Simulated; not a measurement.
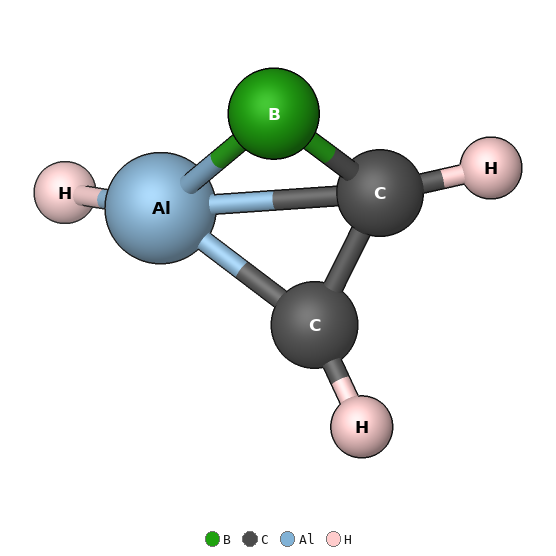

State: charge −1, singlet. The geometry was computed by an optimisation with PBE0-D4/def2-TZVPD. No frequency run is at hand to confirm it as a minimum.

Identify the structure.

Formula C₂H₃AlB⁻. The point group is C1.

Cost: a run of the PBE0-D4/def2-TZVPD calculation behind this (7 atoms in its input) took 40 s on 2 threads of Arm Neoverse V2. The host was shared, so the time is rough. The program was a development build.
